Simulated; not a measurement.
# H-terminated Si(111) with 3 oxygen atoms in back bonds of a 2×2 cell: bands and core levels, part 2 of 3

Wanted: the XPS lines and the band structure of H-terminated Si(111) with 3 oxygen atoms in back bonds of a 2×2 cell.

DFT, PBE, plane-wave PAW, scalar-relativistic; PAW set soft_1.

So far: The structure; Relaxing the atoms.

## 2. Relaxing the atoms (continued)

The steps of the relaxation:

```tsv
step	energy less that of the first step (eV)	largest force component (eV/Å)
1	0.0000	13.0916
2	-4.4176	7.7759
3	-5.9001	3.5104
4	-6.1544	1.1478
5	-6.2026	0.2460
6	-6.2119	0.1254
7	-6.2138	0.0433
8	-6.2139	0.0086
```

The run keeps the 6 symmetry operations that it works with, so distortions that break them were not tested.

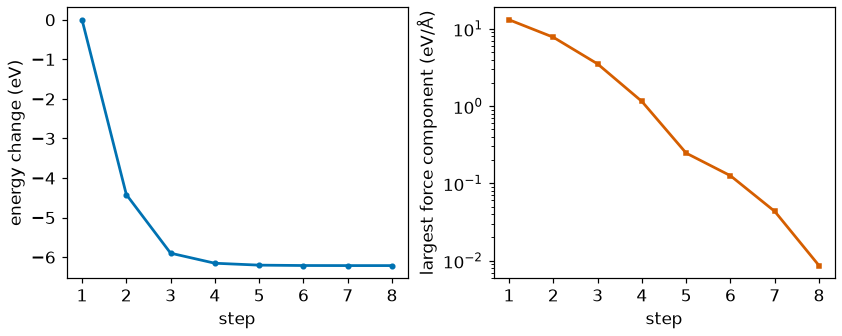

Energy and largest force along the relaxation.

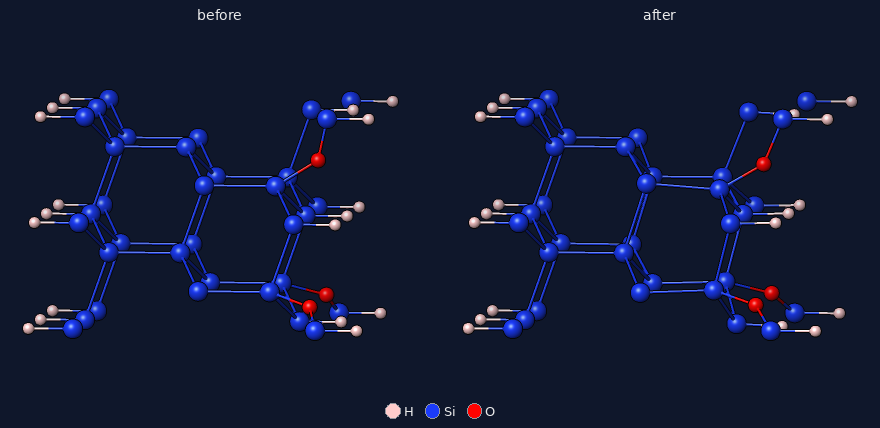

The structure before and after the relaxation, drawn at the same scale.

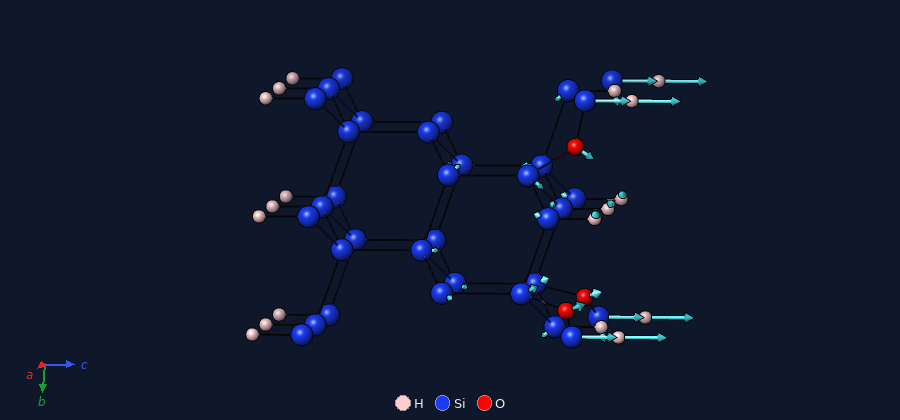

Displacements in the relaxation, exaggerated; the longest in the cell stands for 0.62 Å. Some periodic images of atoms are drawn too.

The atoms that moved most (Å):

```tsv
atom	dx	dy	dz	length
H1	0.000	0.000	0.621	0.621
Si5	0.000	0.000	0.517	0.517
O7	-0.108	-0.063	0.186	0.224
O6	0.000	0.125	0.186	0.224
O8	0.108	-0.063	0.186	0.224
Si13	0.000	0.000	-0.167	0.167
Si12	0.000	0.109	0.126	0.167
Si15	0.095	-0.055	0.126	0.167
```

The relaxed structure:

```cif
data_structure
_symmetry_space_group_name_H-M 'P 1'
_symmetry_Int_Tables_number 1
_cell_length_a 7.6792
_cell_length_b 7.6792
_cell_length_c 24.7838
_cell_angle_alpha 90.000
_cell_angle_beta 90.000
_cell_angle_gamma 60.000
_cell_volume 1265.69
loop_
_atom_site_label
_atom_site_type_symbol
_atom_site_fract_x
_atom_site_fract_y
_atom_site_fract_z
_atom_site_occupancy
H1 H 0.00000 0.00000 0.74262 1
H2 H 0.48890 0.02220 0.68246 1
H3 H 0.02220 0.48890 0.68246 1
H4 H 0.48890 0.48890 0.68246 1
Si5 Si 0.00000 0.00000 0.68315 1
O6 O 0.88845 0.22309 0.65801 1
O7 O 0.88845 0.88845 0.65801 1
O8 O 0.22309 0.88845 0.65801 1
Si9 Si 0.49438 0.01123 0.62206 1
Si10 Si 0.01123 0.49438 0.62206 1
Si11 Si 0.49438 0.49438 0.62206 1
Si12 Si 0.82510 0.34980 0.59941 1
Si13 Si 0.33333 0.33333 0.58761 1
Si14 Si 0.82510 0.82510 0.59941 1
Si15 Si 0.34980 0.82510 0.59941 1
Si16 Si 0.83848 0.32304 0.50246 1
Si17 Si 0.33333 0.33333 0.49483 1
Si18 Si 0.83848 0.83848 0.50246 1
Si19 Si 0.32304 0.83848 0.50246 1
Si20 Si 0.16539 0.16539 0.46706 1
Si21 Si 0.66922 0.16539 0.46706 1
Si22 Si 0.16539 0.66922 0.46706 1
Si23 Si 0.66667 0.66667 0.47263 1
Si24 Si 0.16667 0.16667 0.37298 1
Si25 Si 0.66667 0.16667 0.37298 1
Si26 Si 0.16667 0.66667 0.37298 1
Si27 Si 0.66667 0.66667 0.37298 1
Si28 Si 0.00000 0.00000 0.34135 1
Si29 Si 0.50000 0.00000 0.34135 1
Si30 Si 0.00000 0.50000 0.34135 1
Si31 Si 0.50000 0.50000 0.34135 1
H32 H 0.00000 0.00000 0.28244 1
H33 H 0.50000 0.00000 0.28244 1
H34 H 0.00000 0.50000 0.28244 1
H35 H 0.50000 0.50000 0.28244 1
```

Numbers from this step:

* free energy: -17088.4076 eV
* Fermi energy: 0.06560 eV
* symmetry operations: 6
* gap on the k-mesh: 1.086 eV
* ionisation potential, upper face: 5.024 eV
* upper vacuum level less the lowest empty level (Kohn–Sham affinity): 3.937 eV
* ionisation potential, lower face: 4.772 eV

The relaxation ends 178 meV an atom lower, with a largest force component of 0.0086 eV/Å on the free atoms.

## 3. Layer-resolved bands, DOS and potential

The main run: bands along the zone's path, each state's share in the top and middle regions, the DOS and the planar potential. The cell holds 4 small cells, so the bands are unfolded.

Input file input.yaml:

```yaml
crystal:
  lattice:
    - [7.6791796437, 0.0, 0.0]
    - [3.8395898218, 6.6503646517, 0.0]
    - [0.0, 0.0, 24.7837769138]
  atoms:
    - { symbol: H, position: [0.0, 0.0, 0.7426169217] }
    - { symbol: H, position: [0.488899613, 0.0222007741, 0.6824604002] }
    - { symbol: H, position: [0.0222007741, 0.488899613, 0.6824604002] }
    - { symbol: H, position: [0.488899613, 0.488899613, 0.6824604002] }
    - { symbol: Si, position: [0.0, 0.0, 0.6831533455] }
    - { symbol: O, position: [0.8884546436, 0.2230907127, 0.6580136459] }
    - { symbol: O, position: [0.8884546436, 0.8884546436, 0.6580136459] }
    - { symbol: O, position: [0.2230907127, 0.8884546436, 0.6580136459] }
    - { symbol: Si, position: [0.4943835663, 0.0112328674, 0.6220642371] }
    - { symbol: Si, position: [0.0112328674, 0.4943835663, 0.6220642371] }
    - { symbol: Si, position: [0.4943835663, 0.4943835663, 0.6220642371] }
    - { symbol: Si, position: [0.8251018621, 0.3497962758, 0.5994115712] }
    - { symbol: Si, position: [0.3333333333, 0.3333333333, 0.5876144198] }
    - { symbol: Si, position: [0.8251018621, 0.8251018621, 0.5994115712] }
    - { symbol: Si, position: [0.3497962758, 0.8251018621, 0.5994115712] }
    - { symbol: Si, position: [0.8384821404, 0.3230357192, 0.5024625907] }
    - { symbol: Si, position: [0.3333333333, 0.3333333333, 0.4948328673] }
    - { symbol: Si, position: [0.8384821404, 0.8384821404, 0.5024625907] }
    - { symbol: Si, position: [0.3230357192, 0.8384821404, 0.5024625907] }
    - { symbol: Si, position: [0.1653878972, 0.1653878972, 0.4670611941] }
    - { symbol: Si, position: [0.6692242055, 0.1653878972, 0.4670611941] }
    - { symbol: Si, position: [0.1653878972, 0.6692242055, 0.4670611941] }
    - { symbol: Si, position: [0.6666666667, 0.6666666667, 0.4726341245] }
    - { symbol: Si, position: [0.1666666667, 0.1666666667, 0.37297596] }
    - { symbol: Si, position: [0.6666666667, 0.1666666667, 0.37297596] }
    - { symbol: Si, position: [0.1666666667, 0.6666666667, 0.37297596] }
    - { symbol: Si, position: [0.6666666667, 0.6666666667, 0.37297596] }
    - { symbol: Si, position: [0.0, 0.0, 0.34135233] }
    - { symbol: Si, position: [0.5, 0.0, 0.34135233] }
    - { symbol: Si, position: [0.0, 0.5, 0.34135233] }
    - { symbol: Si, position: [0.5, 0.5, 0.34135233] }
    - { symbol: H, position: [0.0, 0.0, 0.282442826] }
    - { symbol: H, position: [0.5, 0.0, 0.282442826] }
    - { symbol: H, position: [0.0, 0.5, 0.282442826] }
    - { symbol: H, position: [0.5, 0.5, 0.282442826] }
kpoints:
  mp_grid: { grid: [3, 3, 1] }
scf:
  occupations: { method: fermi_dirac, width: 0.02 }
  n_extra_bands: 38
hamiltonian:
  xc: pbe
  pseudopotentials: { kind: paw, paw: { folder: soft_1 } }
output:
  forces: true
  write_potential: true
  volumetric_format: []
  dos:
    projected:
      site_lists:
        adsorbate: [0, 5, 6, 7, 1, 2, 3]
        layer_1: [4, 8, 9, 10]
        layer_2: [11, 12, 13, 14]
        layer_3: [15, 16, 17, 18]
        middle: [19, 20, 21, 22]
        other_layers: [23, 24, 25, 26, 27, 28, 29, 30, 31, 32, 33, 34]
    de: 0.05
    e_range: [-30, 12]
    method: { smearing: { sigma: 0.12, scheme: gaussian } }
  eigenstates:
    kpoints:
      - [0.33333333, -0.33333333, 0.0]
      - [0.25, -0.375, 0.0]
      - [0.16666667, -0.41666667, 0.0]
      - [0.08333333, -0.45833333, 0.0]
      - [0.0, 0.5, 0.0]
      - [-0.08333333, 0.45833333, 0.0]
      # [... 29 more points ...]
      - [0.25, 0.5, 0.0]
      - [0.29166667, -0.41666667, 0.0]
    e_range: [-8.0, 6.0]
    unfold:
      supercell_matrix: [[2, 0, 0], [0, 2, 0], [0, 0, 1]]
      layers:
        axis: 3
        edges: [0.121047, 0.390697, 0.390797, 0.610636, 0.610736, 0.90401]
efield:
  axis: 3
  dipole_correction: true
```

Run with:

```console
> dft run input.yaml --threads 4 --pin off --max-ram 11264MiB --backend cpu --events-out ev --progress --plain --runs-dir out
```

Numbers of over 12 decimals in the logs are rounded to 6 here.

The log of the run:

```text
[...]
Crystal: 35 atoms, lattice volume = 1265.691 Å³
Basis set: ecut = 420 eV, 24701 PW (Γ), exchange–correlation on 108×108×360 points (8 copies of the dense FFT grid, shifted against one another)
Bands: 99, of which v1, the nominal top of the filled ones, is band 61 counted from 1 (60 counted from 0)
Symmetry: 6 space group operations
[...]
k-points: 3 of 9 (time reversal used)
[...]
SCF iter   1: F=—  HF=-17098.532108 eV  |F-HF|=—  |Δ(HF+E_count)|=         —  Δρ=5.41e-2  dr2=3.54e1  ethr=3.10e-3  p=0.000 e·Å  D=4.27e-7 V/Å  ΔV_dip=-0.00 eV  dr2_dipole=2.01e-1  V_vac-E_F(+/−)=6.51/6.51 eV  ⟨swp⟩=9.0  Hψ=1847  notcnv=0  defer=54
[...]
SCF iter  11: F=-17088.407628 eV  HF=-17088.407628 eV  |F-HF|=4.70e-9  |Δ(HF+E_count)|=   2.55e-7  Δρ=1.23e-6  dr2=2.44e-8  ethr=8.20e-11  p=-0.071 e·Å  D=-1.02e-2 V/Å  ΔV_dip=0.25 eV  dr2_dipole=2.55e-11  V_vac-E_F(+/−)=4.47/4.22 eV  ⟨swp⟩=26.7  Hψ=3422  notcnv=0
SCF 1 converged in 11 iterations: F = -17088.407628 eV  dr2 = 2.44e-8
[...]
NSCF: frozen V_eff on 37 k-points
efield: sawtooth ramp at fractional position 0.9625 (kept from the solve that this one continues, or follows in the run), width 0.1000; the density the first Hamiltonian is built on has a dipole p = -0.071 e·Å; the dipole correction subtracts the counter field D = -1.02e-2 V/Å, which shifts the + side's vacuum level by +0.25 eV against the − side's; the planar-averaged density in the ramp window peaks in size at 3.8e-6 e/Å³
[...]
SCF converged after 11 iterations
Free energy (F): -17088.407628 eV
[...]
Internal energy: -17088.407628 eV  (E = F + TS)
E sigma→0 (E₀):  -17088.407628 eV
Fermi energy:    0.062455 eV
Dipole field:    D = -0.010164 V/Å  (p = -0.071092 e·Å, saw-weighted, corrected)
Work function:   Φ+ = 4.4737 eV   Φ− = 4.2218 eV
[...]
--- Forces (eV/Å), atoms counted from 1 ---
  atom   1  H      0.00000000    -0.00000000     0.00610135
  atom   2  H     -0.00000000     0.00284351    -0.00124110
  atom   3  H      0.00246255    -0.00142176    -0.00124110
  atom   4  H     -0.00246255    -0.00142176    -0.00124110
  atom   5  Si    -0.00000000    -0.00000000    -0.00086484
  atom   6  O      0.00000000    -0.00422016    -0.00862184
  atom   7  O      0.00365477     0.00211008    -0.00862184
  atom   8  O     -0.00365477     0.00211008    -0.00862184
  atom   9  Si    -0.00000000     0.00294203     0.00762579
  atom  10  Si     0.00254787    -0.00147101     0.00762579
  atom  11  Si    -0.00254787    -0.00147101     0.00762579
  atom  12  Si    -0.00000000     0.00588808     0.00228515
  atom  13  Si     0.00000000     0.00000000     0.00258428
  atom  14  Si    -0.00509923    -0.00294404     0.00228515
  atom  15  Si     0.00509923    -0.00294404     0.00228515
  atom  16  Si    -0.00000000     0.00064659     0.00145034
  atom  17  Si    -0.00000000    -0.00000000     0.00370532
  atom  18  Si    -0.00055996    -0.00032329     0.00145034
  atom  19  Si     0.00055996    -0.00032329     0.00145034
  atom  20  Si     0.00338151     0.00195232    -0.00267052
  atom  21  Si    -0.00338151     0.00195232    -0.00267052
  atom  22  Si     0.00000000    -0.00390463    -0.00267052
  atom  23  Si     0.00000000     0.00000000     0.00016949
  atom  24  Si    -0.10905540    -0.06296316    -0.29776828
  atom  25  Si     0.10905540    -0.06296316    -0.29776828
  atom  26  Si    -0.00000000     0.12592633    -0.29776828
  atom  27  Si     0.00000000    -0.00000000     0.53539048
  atom  28  Si     0.00000000     0.00000000     0.72589923
  atom  29  Si    -0.00000000     0.08851810     0.90641091
  atom  30  Si     0.07665892    -0.04425905     0.90641091
  atom  31  Si    -0.07665892    -0.04425905     0.90641091
  atom  32  H     -0.00000000     0.00000000    -0.78468706
  atom  33  H      0.00000000    -0.04390436    -0.77023199
  atom  34  H     -0.03802230     0.02195218    -0.77023199
  atom  35  H      0.03802230     0.02195218    -0.77023199
  max |Σ_I F_I| component: 1.36e-5 eV/Å
--- Band table (eV) ---
  k-point 0: bands = [... 57 lower, -0.8478, -0.7870, -0.4875, -0.4875, 0.5989, 0.6822, 0.9121, 0.9121, ... 34 higher]
  k-point 1: bands = [... 57 lower, -1.2624, -1.1853, -1.0821, -0.7955, 0.8208, 1.0648, 1.3522, 1.7707, ... 34 higher]
  k-point 2: bands = [... 57 lower, -1.7485, -1.4818, -1.3015, -1.1494, 1.3424, 1.3964, 1.6923, 2.3131, ... 34 higher]
```

Elapsed: 6.7 min, on 4 threads of Intel Xeon at 2.50GHz (Skylake/Cascade Lake), shared host; peak memory 4.7 GiB; 24 min of CPU time.

Numbers from this step:

* Fermi energy: 0.06245 eV
* zero of energy: valence-band maximum
* share of occupied states in no projected shell: 0.0131 of the occupied states in the window

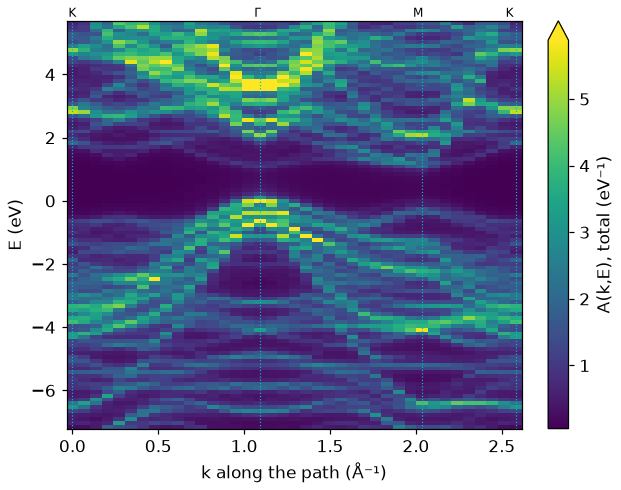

A(k,E), total over k along the path and E. Zero: valence-band maximum.

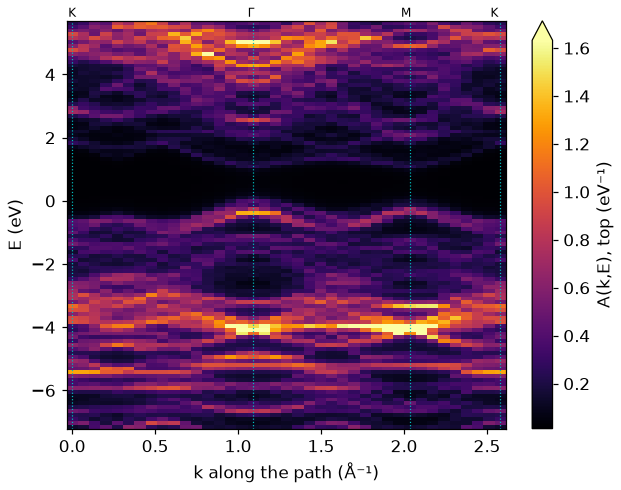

A(k,E), top over k along the path and E. Zero: valence-band maximum.

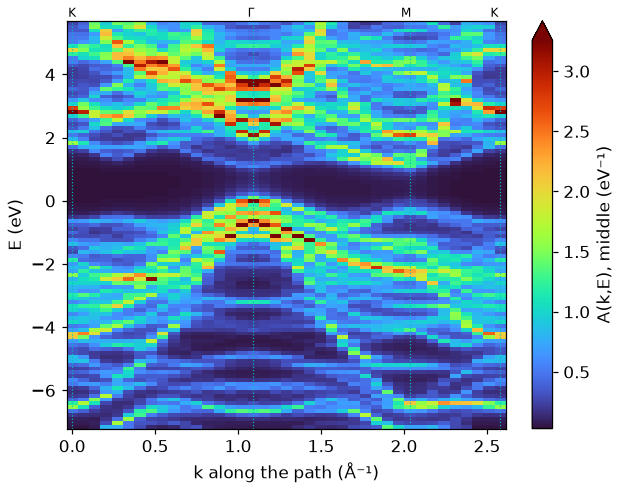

A(k,E), middle over k along the path and E. Zero: valence-band maximum.

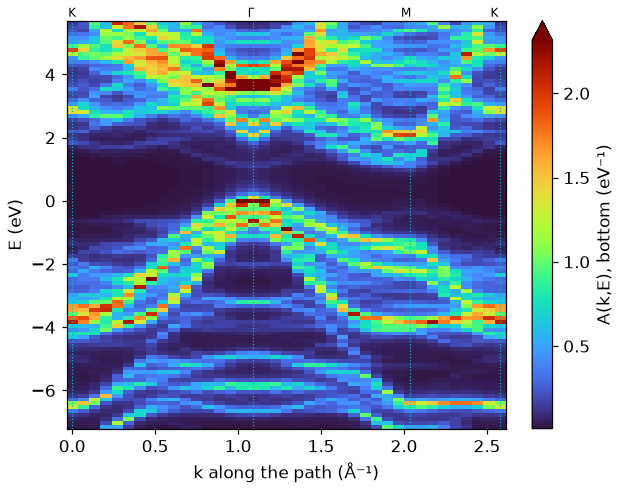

A(k,E), bottom over k along the path and E. Zero: valence-band maximum.

Peaks of A(k,E) at the labelled points: for each region the eleven nearest the zero at most, each over 6 % of that point's highest, less those above the energy where the solved bands run out; weight and spread sum the levels within three half widths or 0.3 eV, so near peaks share levels. Peaks of the spectral function, the first 40 of 132 rows:

```tsv
point	weight on	E (eV)	A (1/eV)	weight near the peak	rms spread of levels (eV)
K	total	-2.77	1.908	1.396	0.189
K	total	-2.57	1.973	1.197	0.185
K	total	-2.35	2.404	1.08	0.177
K	total	-2.09	1.427	1.176	0.222
K	total	-1.85	1.888	0.682	0.114
K	total	-1.33	1.678	0.444	0.043
K	total	-0.99	0.924	0.282	0.136
K	total	-0.67	1.192	0.333	0.064
K	total	1.85	2.174	0.568	0.026
K	total	2.17	1.234	0.457	0.147
K	total	2.85	6.015	1.984	0.054
K	top	-2.79	0.757	0.502	0.181
K	top	-2.59	0.607	0.302	0.133
K	top	-2.17	0.212	0.095	0.185
K	top	-1.83	0.367	0.106	0.091
K	top	-1.33	0.548	0.172	0.058
K	top	-0.99	0.461	0.183	0.151
K	top	-0.81	0.425	0.245	0.142
K	top	-0.67	0.463	0.157	0.075
K	top	1.85	0.296	0.078	0.027
K	top	2.17	0.132	0.064	0.143
K	top	2.85	0.759	0.262	0.06
K	middle	-2.77	0.882	0.68	0.192
K	middle	-2.57	1.054	0.673	0.178
K	middle	-2.35	1.549	0.666	0.173
K	middle	-2.09	0.887	0.766	0.224
K	middle	-1.85	1.187	0.439	0.113
K	middle	-1.33	1.02	0.251	0.029
K	middle	-0.99	0.421	0.092	0.098
K	middle	-0.67	0.677	0.165	0.037
K	middle	1.85	1.636	0.43	0.025
K	middle	2.17	0.858	0.312	0.147
K	middle	2.85	3.592	1.18	0.054
K	bottom	-3.79	2.709	0.867	0.113
K	bottom	-3.39	1.899	0.607	0.062
K	bottom	-3.05	0.699	0.35	0.189
K	bottom	-2.57	0.325	0.222	0.165
K	bottom	-2.35	0.649	0.248	0.163
K	bottom	-2.09	0.353	0.278	0.209
K	bottom	-1.87	0.351	0.137	0.112
```

The DOS has structure finer than the step of the table below, so its rows give means over 2 eV, whole bins alone (the curve runs from -22.6 to 5.17 eV). Peaks (eV: height): total -2.3: 22.0, -1.2: 22.2, 3.0: 24.9, 4.5: 31.7; Si 3p -2.3: 18.4, -1.2: 19.4, 3.0: 14.8, 4.5: 15.9; Si 3s -9.9: 5.87, -9.4: 8.39, -9.1: 10.7, -8.3: 8.73; O 2p -5.9: 2.83, -5.3: 4.20, -4.5: 3.86, -4.0: 7.50; H 1s -3.7: 3.22, -3.0: 2.11, -2.5: 1.76, 4.3: 1.48.

DOS against E, zero at the valence-band maximum; means over each step; values in states/eV/cell:

```tsv
E (eV)	total	Si 3p	Si 3s	O 2p	H 1s	O 2s
-20	2.99	0.452	0.292	0.0275	0.00371	2.19
-18	0	0	0	0	0	0
-16	0	0	0	0	0	0
-14	0	0	0	0	0	0
-12	0.793	0.0848	0.619	0.0637	0.0163	9.0e-4
-10	7.85	1.65	5.03	0.822	0.246	0.0399
-8	6.98	2.03	3.54	0.863	0.454	0.0276
-6	9.25	3.90	2.75	1.57	0.827	0.0753
-4	13.9	7.67	1.16	3.11	1.69	0.0546
-2	15.2	12.6	0.645	0.837	0.819	0.0212
0	4.09	3.38	0.113	0.380	0.0735	0.0284
2	9.91	5.73	2.10	0.179	0.323	0.0541
4	20.9	11.1	2.52	0.107	1.01	0.0929
```

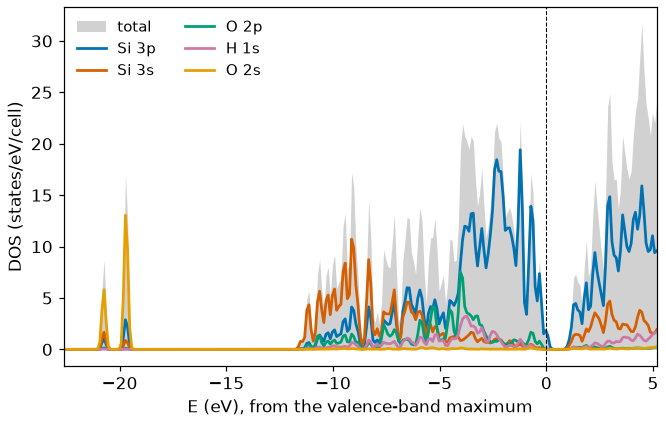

DOS, plotted against E.

Sums over each group's atoms; a table of it gives point samples, which can step over narrow peaks. Table of DOS of the group by E, zero at the valence-band maximum; 7 of 14 lines; values in states/eV:

```tsv
E (eV)	other layers: Si 3p	adsorbate: O 2p	layer 3: Si 3p	middle: Si 3p	other layers: Si 3s	layer 2: Si 3p	layer 1: Si 3p
-22.5	0	0	0	0	0	0	0
-20.0	0	0.00188	3.1e-4	4.3e-5	0	0.0213	0.0342
-17.5	0	0	0	0	0	0	0
-15.0	0	0	0	0	0	0	0
-12.5	0	0	0	0	0	0	0
-10.0	0.694	0.817	0.253	0.328	2.69	0.304	0.153
-7.5	0.308	1.89	0.218	0.357	0.453	1.30	0.450
-5.0	0.593	1.18	0.703	0.460	0.349	0.469	0.762
-2.5	4.87	0.734	3.06	3.76	0.352	1.25	1.47
0.0	0.762	0.0608	0.414	0.297	0.00327	0.0943	0.187
2.5	2.27	0.112	1.11	1.10	0.906	1.03	0.690
5.0	3.58	0.149	1.50	1.65	0.513	1.33	2.08
```

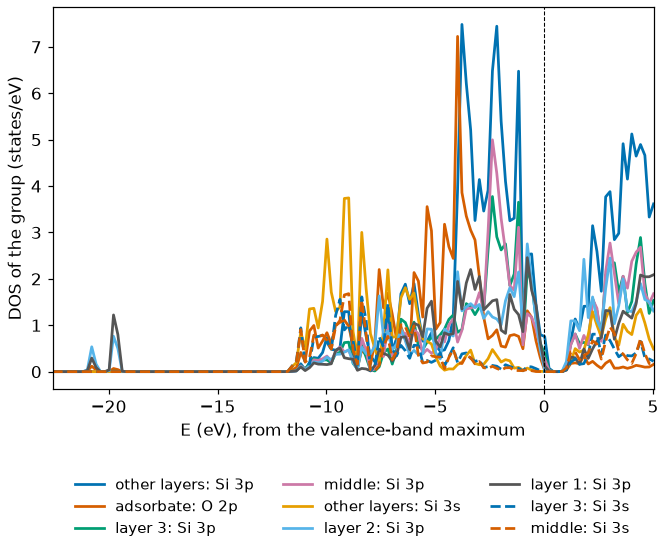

DOS of the group, plotted against E.

(Part 2 of 3 ends here.)

[Logs are printed without paths, hosts, clocks, repeated set-up lines and the standing remarks that a program may print on its own settings, such as how far it seeks lower states.]

[Hosts, paths, dates, database ids (printed as entryN), source tags and the programs' standing remarks are cut or masked in the printed files.]

[Maps of the electrostatic potential energy from the program leave out the sawtooth potential of an applied field or a dipole correction, so their vacuum need not be flat; work functions include it.]
